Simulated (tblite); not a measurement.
**Geometry relaxation of C7H12O2**

- system: C7H12O2
- method: GFN2-xTB geometry optimisation, gas phase (tblite 0.8.0)

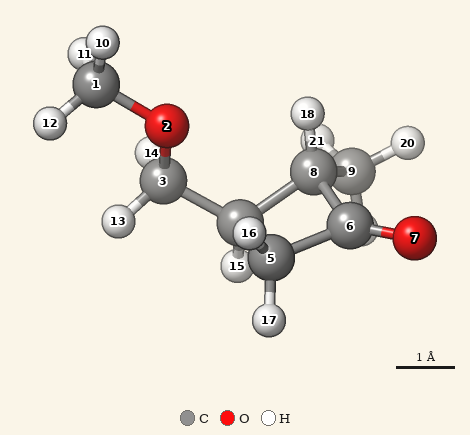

The structure as given in the input (ball-and-stick view, seen at a tilt; atoms are numbered from 1 in the order of the input). Bond lengths as drawn: C–C 1.52 to 1.57 Å, C–H 1.08 to 1.10 Å and C–O 1.21 to 1.44 Å.

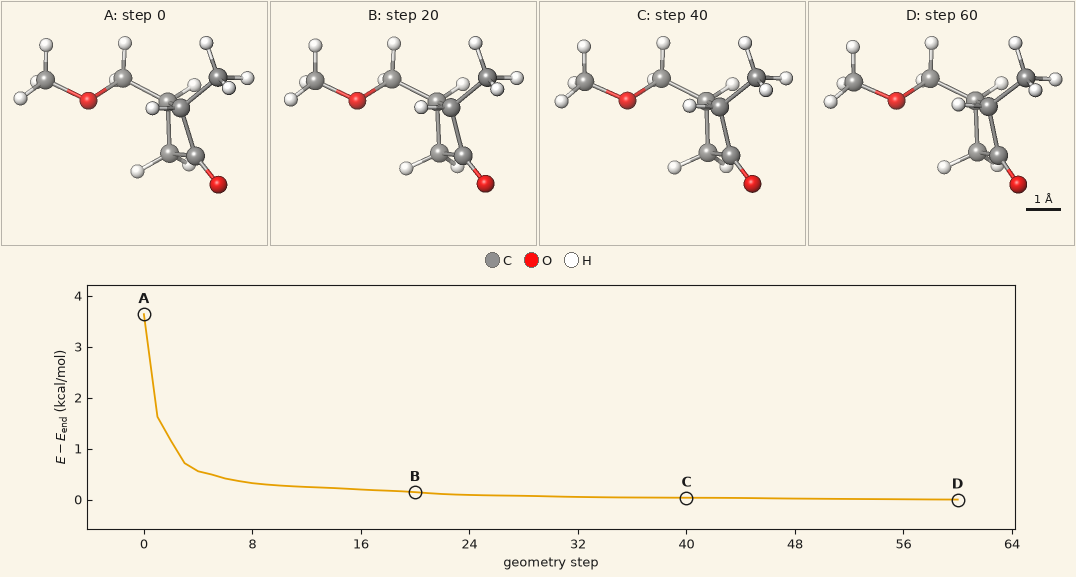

Frames of the relaxation (ball-and-stick view, seen at a tilt) above the curves, on which the letters mark them (steps are counted from 0).

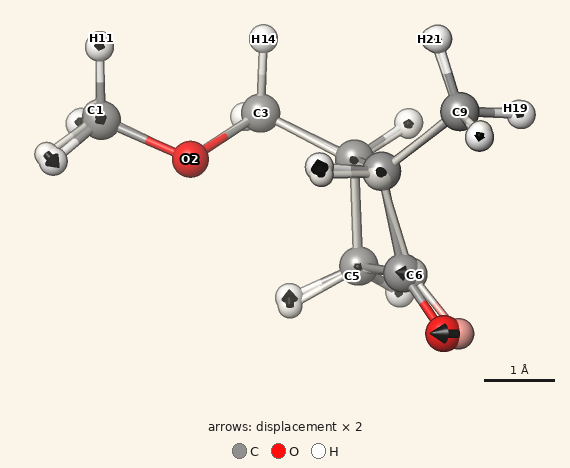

Start (faint) and end (solid) with the displacements as black arrows, magnified 2 times (ball-and-stick view, seen at a tilt). The two geometries are laid on each other by the best rigid fit. The largest move after the best rigid fit is that of O7, 0.23 Å. By element the largest moves are O 0.23 Å, H 0.16 Å, C 0.12 Å. Distances before and after: C1–O2 1.439 → 1.402 Å, C6–C8 1.548 → 1.518 Å, C5–C6 1.539 → 1.512 Å, C4–C8 1.572 → 1.548 Å. Among the angles that change: C4–C8–H18 115.1° → 110.2°, C4–C5–H16 116.6° → 112.1°, C4–C8–C9 115.6° → 118.8°. After 60 geometry steps the energy has fallen by 3.64 kcal/mol. Largest force component: 1.4 eV/Å at the start, 0.008 eV/Å at the end. (Atoms are counted from 1 in the order of the input.)

The input that produced these results follows, with the program's output.

## Input file
```
{"job": {"kind": "relax", "xc": "GFN2-xTB", "basis": "xTB"}, "charge": 0, "multiplicity": 1}
C      2.841700     0.201100     1.365300
O      1.517000     0.445800     0.859800
C      1.250300    -0.357000    -0.276500
C     -0.173300    -0.050200    -0.768800
C     -0.539600     1.432500    -1.008300
C     -1.875200     1.144300    -0.299400
O     -2.935200     1.724200    -0.244200
C     -1.320500    -0.170900     0.298900
C     -2.225700    -1.387100     0.155800
H      2.985000     0.837600     2.246900
H      2.941800    -0.843800     1.665600
H      3.577300     0.458000     0.611700
H      1.956100    -0.117800    -1.062100
H      1.337400    -1.415800    -0.026300
H     -0.376400    -0.655600    -1.655000
H      0.066600     2.179900    -0.482000
H     -0.642200     1.713900    -2.064000
H     -1.004800    -0.042500     1.334300
H     -2.596100    -1.497400    -0.865200
H     -3.095000    -1.291200     0.819900
H     -1.698100    -2.291300     0.434400
```

The first line tells a small driver script what to run in tblite; the rest is the geometry in Å.

Launch command:
```bash
OMP_NUM_THREADS=1 python <driver script> task.json out
```

## What the program printed
```
step      E/eV     max force
  0    -794.76476    1.457
  1    -794.85215    1.443
  2    -794.87264    0.981
  3    -794.89161    0.323
  4    -794.89854    0.186
  5    -794.90130    0.163
  6    -794.90470    0.159
  7    -794.90686    0.169
  8    -794.90866    0.130
  9    -794.90980    0.090
 10    -794.91067    0.090
 11    -794.91135    0.060
 12    -794.91190    0.055
 13    -794.91235    0.061
 14    -794.91283    0.080
 15    -794.91343    0.074
 16    -794.91408    0.074
 17    -794.91464    0.075
 18    -794.91508    0.073
 19    -794.91559    0.090
 20    -794.91631    0.093
 21    -794.91718    0.077
 22    -794.91790    0.065
 23    -794.91837    0.047
 24    -794.91869    0.046
 25    -794.91895    0.047
 26    -794.91914    0.032
 27    -794.91928    0.033
 28    -794.91944    0.037
 29    -794.91966    0.051
 30    -794.91994    0.054
 31    -794.92020    0.035
 32    -794.92039    0.033
 33    -794.92055    0.029
 34    -794.92069    0.036
 35    -794.92080    0.026
 36    -794.92086    0.018
 37    -794.92091    0.016
 38    -794.92096    0.020
 39    -794.92102    0.021
 40    -794.92107    0.014
 41    -794.92111    0.016
 42    -794.92114    0.021
 43    -794.92120    0.023
 44    -794.92128    0.026
 45    -794.92140    0.027
 46    -794.92155    0.028
 47    -794.92168    0.024
 48    -794.92179    0.028
 49    -794.92187    0.021
 50    -794.92196    0.020
 51    -794.92204    0.020
 52    -794.92211    0.024
 53    -794.92218    0.022
 54    -794.92224    0.019
 55    -794.92230    0.021
 56    -794.92238    0.022
 57    -794.92246    0.020
 58    -794.92254    0.015
 59    -794.92259    0.012
 60    -794.92262    0.009
```

## Trajectory as extended XYZ (Å, eV, eV/Å), 5 of the 61 frames kept, from step=0 to step=60
```
21
Properties=species:S:1:pos:R:3:forces:R:3 step=0 energy=-794.76476
C     2.8417    0.2011    1.3653   -1.0260   0.3710   0.1580
O     1.5170    0.4458    0.8598    0.9330  -0.3830   0.2580
C     1.2503   -0.3570   -0.2765   -0.7940   0.6000   0.3170
C    -0.1733   -0.0502   -0.7688    0.3260   0.1320   0.9380
C    -0.5396    1.4325   -1.0083   -0.8210  -0.2320  -0.2750
C    -1.8752    1.1443   -0.2994    0.0310   0.5990   0.6190
O    -2.9352    1.7242   -0.2442    1.1230  -0.7780  -0.1550
C    -1.3205   -0.1709    0.2989   -0.4470   0.2540  -1.3630
C    -2.2257   -1.3871    0.1558   -0.4020   0.0960   0.3010
H     2.9850    0.8376    2.2469   -0.1690  -0.0980  -0.2640
H     2.9418   -0.8438    1.6656    0.0720  -0.0780  -0.0600
H     3.5773    0.4580    0.6117    0.2500  -0.0220  -0.1880
H     1.9561   -0.1178   -1.0621    0.3860   0.0440  -0.4090
H     1.3374   -1.4158   -0.0263    0.0120  -0.2360   0.0690
H    -0.3764   -0.6556   -1.6550   -0.0420   0.0090   0.1420
H     0.0666    2.1799   -0.4820   -0.1490  -0.4310  -0.0720
H    -0.6422    1.7139   -2.0640    0.0780   0.0950   0.2690
H    -1.0048   -0.0425    1.3343    0.1920   0.0750  -0.2100
H    -2.5961   -1.4974   -0.8652    0.1080   0.0830   0.1150
H    -3.0950   -1.2912    0.8199    0.2170   0.0250  -0.1930
H    -1.6981   -2.2913    0.4344    0.1240  -0.1260   0.0030
21
Properties=species:S:1:pos:R:3:forces:R:3 step=15 energy=-794.91343
C     2.8194    0.2081    1.3652   -0.0010   0.0030   0.0080
O     1.5259    0.4432    0.8731    0.0170   0.0090   0.0130
C     1.2347   -0.3340   -0.2662    0.0140   0.0110   0.0140
C    -0.1722   -0.0534   -0.7690   -0.0150   0.0130  -0.0050
C    -0.5629    1.4164   -1.0214   -0.0120   0.0420   0.0180
C    -1.8523    1.1518   -0.2747   -0.0110  -0.0290  -0.0670
O    -2.9100    1.7090   -0.2216    0.0660  -0.0140   0.0300
C    -1.3300   -0.1738    0.2503   -0.0190   0.0010   0.0150
C    -2.2405   -1.3844    0.1609   -0.0100  -0.0130  -0.0040
H     2.9517    0.8467    2.2358   -0.0380   0.0250  -0.0020
H     2.9504   -0.8403    1.6636   -0.0250   0.0020  -0.0140
H     3.5841    0.4530    0.6162   -0.0290   0.0050  -0.0040
H     1.9609   -0.1081   -1.0637    0.0190  -0.0160  -0.0200
H     1.3248   -1.4038   -0.0169    0.0130  -0.0190  -0.0170
H    -0.3502   -0.6795   -1.6447   -0.0140   0.0090  -0.0210
H     0.0744    2.1039   -0.4696    0.0300   0.0150   0.0090
H    -0.6569    1.7577   -2.0504    0.0080  -0.0190   0.0060
H    -0.9579   -0.0396    1.2677    0.0260  -0.0260   0.0170
H    -2.6095   -1.5025   -0.8558   -0.0140  -0.0030  -0.0050
H    -3.0948   -1.2679    0.8225    0.0080   0.0150   0.0130
H    -1.6982   -2.2854    0.4398   -0.0140  -0.0120   0.0150
21
Properties=species:S:1:pos:R:3:forces:R:3 step=30 energy=-794.91994
C     2.7858    0.2297    1.3686   -0.0290   0.0110   0.0070
O     1.5018    0.4422    0.8469   -0.0040  -0.0090  -0.0070
C     1.2404   -0.3468   -0.2916    0.0070   0.0010  -0.0020
C    -0.1658   -0.0681   -0.7992    0.0360  -0.0020   0.0050
C    -0.5426    1.4122   -1.0142    0.0030  -0.0170  -0.0130
C    -1.8220    1.1434   -0.2559    0.0060   0.0080   0.0280
O    -2.8679    1.7155   -0.1637   -0.0420   0.0330   0.0040
C    -1.3113   -0.1975    0.2354    0.0340  -0.0020  -0.0240
C    -2.2514   -1.3871    0.1684    0.0100   0.0080  -0.0060
H     2.8821    0.8803    2.2349    0.0100   0.0070   0.0070
H     2.9194   -0.8147    1.6779    0.0170   0.0010   0.0010
H     3.5598    0.4803    0.6319    0.0060  -0.0040   0.0130
H     1.9758   -0.1168   -1.0805   -0.0100  -0.0140  -0.0050
H     1.3394   -1.4153   -0.0365   -0.0030   0.0100  -0.0180
H    -0.3455   -0.6722   -1.6901   -0.0220  -0.0060   0.0230
H     0.1113    2.0827   -0.4593    0.0040  -0.0140   0.0000
H    -0.6451    1.7714   -2.0354   -0.0110   0.0010  -0.0110
H    -0.9090   -0.0837    1.2448   -0.0040   0.0000   0.0030
H    -2.6386   -1.5124   -0.8406    0.0010   0.0090  -0.0030
H    -3.0914   -1.2273    0.8403    0.0050  -0.0200  -0.0080
H    -1.7339   -2.2990    0.4588   -0.0160  -0.0030   0.0050
21
Properties=species:S:1:pos:R:3:forces:R:3 step=45 energy=-794.92140
C     2.7769    0.2379    1.3737    0.0000   0.0010   0.0040
O     1.4968    0.4373    0.8389   -0.0060  -0.0140  -0.0080
C     1.2436   -0.3523   -0.3009   -0.0150   0.0010  -0.0170
C    -0.1652   -0.0761   -0.8028   -0.0220  -0.0040   0.0130
C    -0.5416    1.4037   -1.0199    0.0080   0.0000  -0.0050
C    -1.8107    1.1472   -0.2397    0.0050   0.0090   0.0070
O    -2.8476    1.7326   -0.1259    0.0030  -0.0050   0.0050
C    -1.3025   -0.1998    0.2406   -0.0230  -0.0020   0.0090
C    -2.2505   -1.3824    0.1638   -0.0120  -0.0130  -0.0060
H     2.8572    0.8944    2.2373    0.0120   0.0020   0.0110
H     2.9192   -0.8032    1.6900    0.0020  -0.0020   0.0020
H     3.5584    0.4921    0.6463   -0.0040   0.0020  -0.0020
H     1.9756   -0.1169   -1.0908    0.0050  -0.0080  -0.0010
H     1.3450   -1.4218   -0.0520    0.0120   0.0200   0.0080
H    -0.3605   -0.6879   -1.6851    0.0250   0.0090   0.0030
H     0.1237    2.0718   -0.4761    0.0070   0.0040   0.0000
H    -0.6569    1.7618   -2.0401   -0.0100  -0.0080  -0.0150
H    -0.8989   -0.0965    1.2504    0.0070  -0.0030  -0.0030
H    -2.6344   -1.4974   -0.8474   -0.0060   0.0070  -0.0170
H    -3.0936   -1.2261    0.8323    0.0040   0.0050   0.0060
H    -1.7428   -2.3014    0.4486    0.0070  -0.0030   0.0070
21
Properties=species:S:1:pos:R:3:forces:R:3 step=60 energy=-794.92262
C     2.7708    0.2475    1.3808    0.0050  -0.0030   0.0000
O     1.4907    0.4409    0.8432    0.0020   0.0010   0.0040
C     1.2462   -0.3488   -0.2985    0.0020   0.0020   0.0010
C    -0.1643   -0.0871   -0.8024   -0.0020   0.0010  -0.0030
C    -0.5435    1.3897   -1.0325   -0.0060   0.0010   0.0020
C    -1.7915    1.1529   -0.2124   -0.0080  -0.0030  -0.0030
O    -2.8083    1.7632   -0.0558    0.0000  -0.0070   0.0050
C    -1.2984   -0.2082    0.2446   -0.0010   0.0010   0.0010
C    -2.2607   -1.3792    0.1498    0.0010   0.0050  -0.0010
H     2.8492    0.9021    2.2464   -0.0030   0.0020  -0.0060
H     2.9176   -0.7935    1.6956    0.0010  -0.0030   0.0010
H     3.5515    0.5055    0.6538    0.0010   0.0050   0.0040
H     1.9764   -0.1046   -1.0876    0.0070  -0.0060  -0.0010
H     1.3610   -1.4163   -0.0493    0.0030  -0.0010   0.0000
H    -0.3503   -0.7070   -1.6806    0.0030  -0.0050  -0.0020
H     0.1405    2.0715   -0.5304   -0.0060   0.0010  -0.0030
H    -0.6977    1.7214   -2.0571    0.0060   0.0000   0.0020
H    -0.8900   -0.1275    1.2546   -0.0030  -0.0040  -0.0010
H    -2.6462   -1.4739   -0.8634    0.0000   0.0060   0.0010
H    -3.1012   -1.2246    0.8219    0.0050   0.0040   0.0020
H    -1.7608   -2.3072    0.4203   -0.0050   0.0040  -0.0020
```

## Summary

| quantity | value |
| --- | --- |
| outcome | converged |
| total energy | −794.9226 eV |
| hardware | 1 CPU thread, shared host |
| peak memory | 0.18 GiB |

Run time: the GFN2-xTB geometry optimisation behind this (21 atoms in its input) took 0.44 s of wall time on one thread of Arm Neoverse V1. The machine was shared with other jobs.
